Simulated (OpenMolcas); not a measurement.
# Run report: NHO, excited-state calculation (part 1 of 3)

The run: excited-state calculation of NHO (nitroxyl), SMILES N=O. Method and program: CASPT2/ANO-R1, sfX2C (OpenMolcas 26.06).

The geometry comes from this level: PBE0-D4/def2-TZVP.

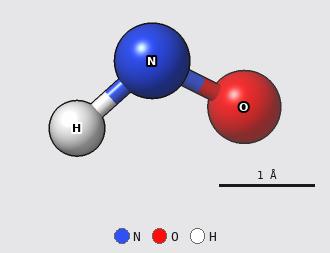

**Figure 1.** The structure (ball-and-stick view, seen at a tilt). Bond lengths as drawn: H–N 1.06 Å and N–O 1.19 Å.

**The input**
```
&GATEWAY
 Coord=coord.xyz
 Basis=ANO-R1
 Group=NoSym

&SEWARD

&RASSCF
 FileOrb=$CurrDir/step2.RasOrb
 Spin=1
 Nactel=4 0 0
 Inactive=6
 Ras2=4
 CIRoot=2 2 1
 OrbListing=Few

&CASPT2
 XMultistate=all
 IPEA=0
 Sig2=0.3
 Properties
```

**File coord.xyz**
```
3

N     -0.283700     0.312790    -0.117160
O      0.755300     0.397200     0.456500
H     -0.471600    -0.709980    -0.339350
```

Machine: 1 thread of Arm Neoverse V1, 112 GiB of memory available, shared host.

Run as:
```bash
export MOLCAS_MEM=1860
pymolcas step11.inp > step11.log
```

**What the program printed**
```
--- Start Module: gateway ---

                                              &GATEWAY

                       available to each process: 1.9 GB of memory, 1 thread

++    Symmetry information:
      ---------------------

                    Character Table for C1

                             E
                    a        1  x, y, xy, Rz, z, xz, Ry, yz, Rx, I
--

++    Basis set information:
      ----------------------

      Basis set label: N.ANO-R...3S2P1D.

      Electronic valence basis set:
      ------------------
      Associated Effective Charge   7.000000 au
      Associated Actual Charge      7.000000 au
      Nuclear Model: Finite nucleus - Gaussian distribution
        Gaussian exponent, Xi/bohr**(-2):  6.28656E+08

      Shell  nPrim  nBasis  Cartesian Spherical Contaminant
         s      13       3        X
         p       8       2        X
         d       4       1                 X

      Basis set label: O.ANO-R...3S2P1D.

      Electronic valence basis set:
      ------------------
      Associated Effective Charge   8.000000 au
      Associated Actual Charge      8.000000 au
      Nuclear Model: Finite nucleus - Gaussian distribution
        Gaussian exponent, Xi/bohr**(-2):  5.86314E+08

      Shell  nPrim  nBasis  Cartesian Spherical Contaminant
         s      13       3        X
         p       8       2        X
         d       4       1                 X

      Basis set label: H.ANO-R...2S1P.

      Electronic valence basis set:
      ------------------
      Associated Effective Charge   1.000000 au
      Associated Actual Charge      1.000000 au
      Nuclear Model: Finite nucleus - Gaussian distribution
        Gaussian exponent, Xi/bohr**(-2):  2.12482E+09

      Shell  nPrim  nBasis  Cartesian Spherical Contaminant
         s       7       2        X
         p       4       1        X
--

++    Molecular structure info:
      -------------------------

                    ************************************************
                    **** Cartesian Coordinates / bohr, angstrom ****
                    ************************************************

     Center  Label                x              y              z                     x              y              z
        1      N1              -0.536115       0.591087      -0.221400             -0.283700       0.312790      -0.117160
        2      O2               1.427310       0.750599       0.862660              0.755300       0.397200       0.456500
        3      H3              -0.891195      -1.341668      -0.641279             -0.471600      -0.709980      -0.339350

                    ***************************************
                    *    InterNuclear Distances / bohr    *
                    ***************************************

               1 N1            2 O2            3 H3
    1 N1       0.000000
    2 O2       2.248482        0.000000
    3 H3       2.009458        3.466248        0.000000

                    *******************************************
                    *    InterNuclear Distances / angstrom    *
                    *******************************************

               1 N1            2 O2            3 H3
    1 N1       0.000000
    2 O2       1.189845        0.000000
    3 H3       1.063359        1.834260        0.000000

                    **************************************
                    *    Valence Bond Angles / degree    *
                    **************************************
                          Atom centers                 Phi
                      2 O2       1 N1       3 H3       108.86
--

            Nuclear Potential Energy             30.69719170 au

--- Stop Module: gateway /rc=_RC_ALL_IS_WELL_ ---

--- Start Module: seward ---

                                              &SEWARD

                       available to each process: 1.9 GB of memory, 1 thread

               SEWARD will generate:
                  Multipole Moment integrals up to order  2
                  Kinetic Energy integrals
                  Nuclear Attraction integrals (finite nuclei - Gaussian type)
                  One-Electron Hamiltonian integrals
                  Velocity integrals
                  Relativistic X2C integrals
                  Orbital angular momentum around (  0.4652   0.6106   0.3242 )
                  Velocity quadrupole around (  0.4652   0.6106   0.3242 )
                  Atomic mean-field integrals
                  Two-Electron Repulsion integrals

                   Integrals are discarded if absolute value <: 1.00E-14
                   Integral cutoff threshold is set to       <: 1.00E-16

            Nuclear Potential Energy             30.69719170 au

      Basis set specifications :
      Symmetry species         a
      Basis functions           33

--- Stop Module: seward /rc=_RC_ALL_IS_WELL_ ---
--- Module seward spent 1 second ---

--- Start Module: rasscf ---

                                              &RASSCF

                       available to each process: 1.9 GB of memory, 1 thread

      Header of the ONEINT file:
      --------------------------

      OrdInt status: non-squared

      Cartesian coordinates in angstrom:
      -----------------------------------------------------
      No.  Label        X            Y            Z
      -----------------------------------------------------
       1   N1        -0.28370000   0.31279000  -0.11716000
       2   O2         0.75530000   0.39720000   0.45650000
       3   H3        -0.47160000  -0.70998000  -0.33935000
      -----------------------------------------------------
      Nuclear repulsion energy =   30.69719170

++    Wave function specifications:
      -----------------------------

      Number of closed shell electrons          12
      Number of electrons in active shells       4
      Max number of holes in RAS1 space          0
      Max nr of electrons in RAS3 space          0
      Number of inactive orbitals                6
      Number of active orbitals                  4
      Number of secondary orbitals              23
      Spin quantum number                      0.0
      State symmetry                             1
--

++    Orbital specifications:
      -----------------------

      Symmetry species                           1
                                                 a
      Frozen orbitals                            0
      Inactive orbitals                          6
      Active orbitals                            4
      RAS1 orbitals                              0
      RAS2 orbitals                              4
      RAS3 orbitals                              0
      Secondary orbitals                        23
      Deleted orbitals                           0
      Number of basis functions                 33
--

++    CI expansion specifications:
      ----------------------------

      Number of CSFs                            20
      Number of spin combinations               21
      Number of determinants                    36
      Number of root(s) required                 2
      Root chosen for geometry opt.              2
      CI roots used                              1     2
      weights                                0.500 0.500
      highest root included in the CI            2
      max. size of the explicit Hamiltonian     20
--

++    Optimization specifications:
      ----------------------------

      RASSCF algorithm: Conventional
      Maximum number of macro iterations       200
      Maximum number of SX iterations          100
      Threshold for RASSCF energy            1.000E-08
      Threshold for max MO rotation          1.000E-01
      Threshold for max BLB element          1.000E-04
      Level shift parameter                  5.000E-01
      Make Quasi-Newton update
--

      The MO-coefficients are taken from the file:
      step2.RasOrb
      Title: RASSCF average (pseudo-natural) orbitals

      Total molecular charge    0.00

      ************************************************************************************************************************
      *                                            Wave function control section                                             *
      ************************************************************************************************************************

                                         RASSCF iterations: Energy and convergence statistics
                                         ----------------------------------------------------

          iter iter root      energy       change     param      element    value   shift minimum  type update hh:mm:ss
 Nr of preliminary CI iterations:   1
        1   1    4    0  -129.91414266    0.00E+00  -2.47E-05    6  17 1  6.89E-06   0.12   0.00    SX    NO    0:00:00
        2   1    3    0  -129.91414266   -2.04E-10  -1.81E-05    6  17 1  2.50E-06   0.12   0.00    SX    NO    0:00:00
        3   1    3    0  -129.91414266   -6.01E-11  -1.31E-05    6  17 1  1.37E-06   0.12   0.00    SX    NO    0:00:00
        4   1    3    0  -129.91414266   -2.96E-11  -9.57E-06    6   8 1 -9.11E-07   0.12   0.00    SX    NO    0:00:00
      Convergence after  4 iterations
        5   1    3    0  -129.91414266   -1.39E-11  -9.57E-06    6   8 1 -6.75E-07   0.12   0.00    SX    NO    0:00:00

      ************************************************************************************************************************
                                                      Wave function printout:
                       occupation of active orbitals, and spin coupling of open shells (u,d: Spin up or down)
      ************************************************************************************************************************

      Note: transformation to natural orbitals
      has been made, which may change the order of the CSFs.

      printout of CI-coefficients larger than  0.05 for root  1
      energy=    -129.965069
      conf/sym  1111     Coeff  Weight
             1  2200  -0.95446 0.91099
             4  u2d0  -0.18632 0.03471
             8  2002   0.05049 0.00255
            12  0220   0.20938 0.04384
            15  uudd  -0.05439 0.00296

      printout of CI-coefficients larger than  0.05 for root  2
      energy=    -129.863216
      conf/sym  1111     Coeff  Weight
             2  2ud0   0.97871 0.95788
             9  ud20  -0.20022 0.04009

      Natural orbitals and occupation numbers for root  1
      sym 1:   1.893393   1.985065   0.110111   0.011432

      Natural orbitals and occupation numbers for root  2
      sym 1:   1.998275   0.998465   1.001571   0.001690

      ************************************************************************************************************************
      *                                                    Final results                                                     *
      ************************************************************************************************************************

++    Final optimization conditions:
      ------------------------------

      Average CI energy                            -129.91414266
      RASSCF energy for state  2                   -129.86321606
      Super-CI energy                                -0.00000000
      RASSCF energy change                           -0.00000000
      Max change in MO coefficients               7.475E-06
      Max non-diagonal density matrix element    -9.566E-06
      Maximum BLB matrix element                 -6.745E-07
      (orbital pair   6,   8 in symmetry   1)
      Norm of electronic gradient            6.373E-02
--

      Final state energy(ies):
      ------------------------

::    RASSCF root number  1 Total energy:   -129.96506927
::    RASSCF root number  2 Total energy:   -129.86321606

++    Molecular orbitals:
      -------------------

      Pseudonatural active orbitals and approximate occupation numbers

      Molecular orbitals for symmetry species 1: a

      Orbital                 1         2         3         4         5         6         7         8         9        10
      Energy           -20.6608  -15.6637   -1.5345   -0.9717   -0.7189   -0.6154   -0.6082   -0.3274   -0.0061    1.0833
      Occ. No.           2.0000    2.0000    2.0000    2.0000    2.0000    2.0000    1.9152    1.4915    0.5865    0.0068
```

Run time: the OpenMolcas run behind this (3 atoms in its input) needed 3.9 s of wall time on one thread of Arm Neoverse V1. The machine was shared, so the time is rough.
